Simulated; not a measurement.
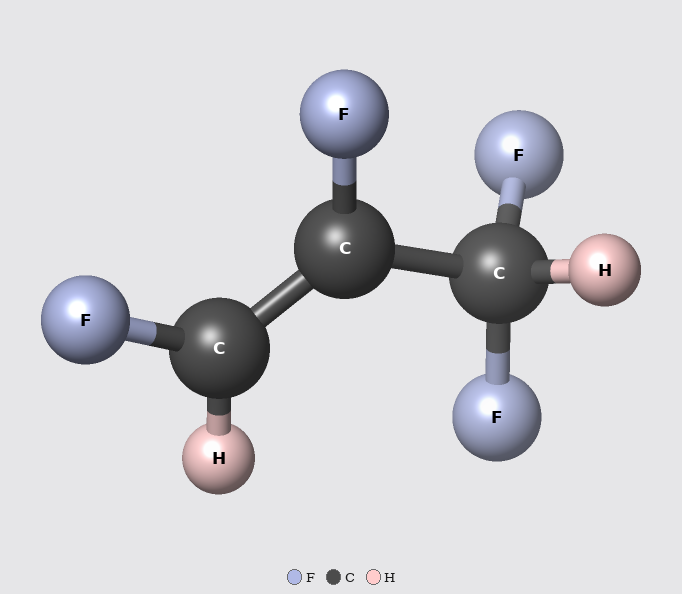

Starting geometry of the run.

Input:

```yaml
crystal:
  periodic: [false, false, false]
  atoms:
    - {symbol: F, position_ang: [-1.079814, -0.292420, -2.309812]}
    - {symbol: C, position_ang: [-0.569980, 0.258535, -1.218095]}
    - {symbol: C, position_ang: [-0.066190, -0.473492, -0.239426]}
    - {symbol: F, position_ang: [-0.032890, -1.802817, -0.290669]}
    - {symbol: C, position_ang: [0.533033, 0.077388, 1.011232]}
    - {symbol: F, position_ang: [0.561896, 1.427280, 0.960981]}
    - {symbol: F, position_ang: [-0.212632, -0.285478, 2.083260]}
    - {symbol: H, position_ang: [-0.595726, 1.338372, -1.190177]}
    - {symbol: H, position_ang: [1.550902, -0.293665, 1.175708]}
basis:
  gaussian: {orbitals: "6-31G*"}
hamiltonian: {xc: {name: BLYP}, dispersion: d3bjatm}
md: {timestep: 1 fs, n_steps: 30, ensemble: nvt_langevin, temperature: 1000, initial_velocities: maxwell_boltzmann, friction: 0.01, seed: 112}
```

It was started with:

```sh
dft run in.yaml --threads 4 --pin off --events-out ev --progress --plain --max-ram 10444MiB
```

What the program printed (its end):

```
mean field -14006.44943731 eV, -514.7275229088 hartree, gradient 1.6e-5 eV, S^2 0.000000; 0 other end points of the search recorded, 0 dependent functions left out
the calculation of the forces begins
reference -14006.44964149 eV, -514.7275304122 hartree; 28, 28 occupied and 81, 81 virtual orbitals, 1085 factors
1085 factors; their error is unknown
mean field -14006.44943731 eV, -514.7275229088 hartree, gradient 1.8e-5 eV, S^2 0.000000; 1 other end points of the search recorded, 0 dependent functions left out
the calculation of the forces begins
reference -14006.44964149 eV, -514.7275304122 hartree; 28, 28 occupied and 81, 81 virtual orbitals, 1085 factors
md step    30: t =    30.00 fs  T =   664.7 K  F+E_penalty+E_count = -14006.76422146 eV  E_kin = 0.773283 eV  (53 SCF iters, 3 dispersion substeps)
Total energy: -14006.76442564 eV, -514.7390985164 hartree
Atom 0 at    -1.246530    -0.259046    -2.328810 Å, force     0.967569    -0.117876     1.496879 eV/Å
Atom 1 at    -0.597882     0.316308    -1.209058 Å, force    -1.078642    -0.700858    -2.437158 eV/Å
Atom 2 at     0.041973    -0.338522    -0.244343 Å, force     0.426597    -0.540985     0.032347 eV/Å
Atom 3 at     0.287385    -1.662554    -0.201477 Å, force    -0.498002    -0.686032    -0.560287 eV/Å
Atom 4 at     0.615124     0.253880     0.985778 Å, force     1.270746    -3.267402     0.735812 eV/Å
Atom 5 at     0.454623     1.538030     1.023774 Å, force    -0.981335     3.212242     0.664139 eV/Å
Atom 6 at    -0.024927    -0.487272     2.055397 Å, force     0.278859     1.240246    -0.502834 eV/Å
Atom 7 at    -0.600136     1.359899    -1.419535 Å, force     0.034381     1.056845     0.794507 eV/Å
Atom 8 at     1.705211     0.045155     1.138671 Å, force    -0.420172    -0.196180    -0.223405 eV/Å
Dipole moment:     0.254707     0.307529    -0.074503 e Å
```

Self-consistency was reached.

The run behind this (9 atoms in its input) took 33 s (wall time) on 4 threads of Arm Neoverse V1. The host was shared with other jobs. The program was a development build.
